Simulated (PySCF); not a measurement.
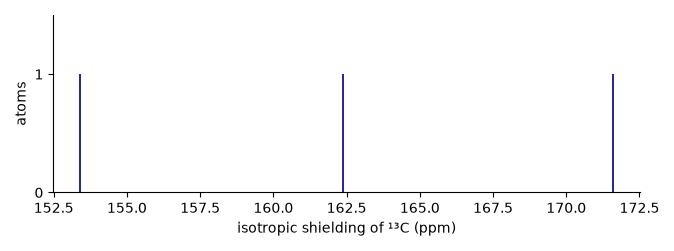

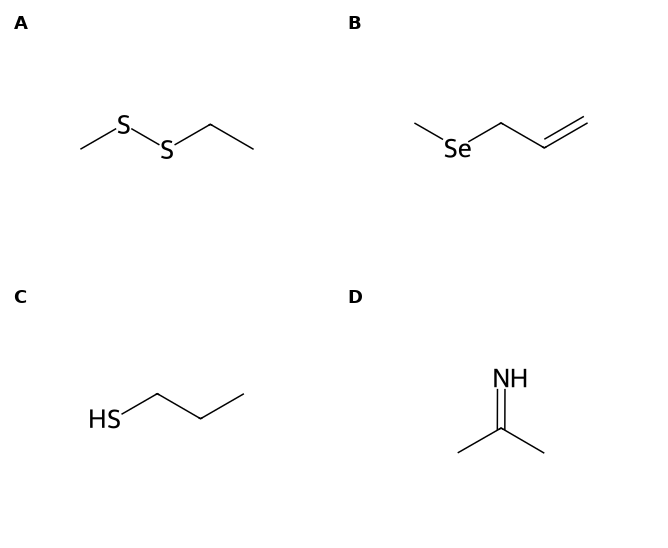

The sticks are computed shieldings of one of the molecules, for one fixed geometry (PBE0-D3(BJ)/def2-SVP) with near-equal lines merged to their mean. Low shielding means a high chemical shift. Method: GIAO PBE0/def2-TZVP NMR shielding, non-relativistic, gas phase (PySCF 2.14.0).

### Which molecule gives this pattern?

A, `CCSSC`. Its 3 C atoms give lines at 153.4, 162.4, 171.6 ppm.

Timing: 4 timed runs behind this (PBE0/def2-TZVP NMR shielding; inputs of 11 to 13 atoms) needed 14 to 27 s of wall time each, on one thread (processor not recorded).
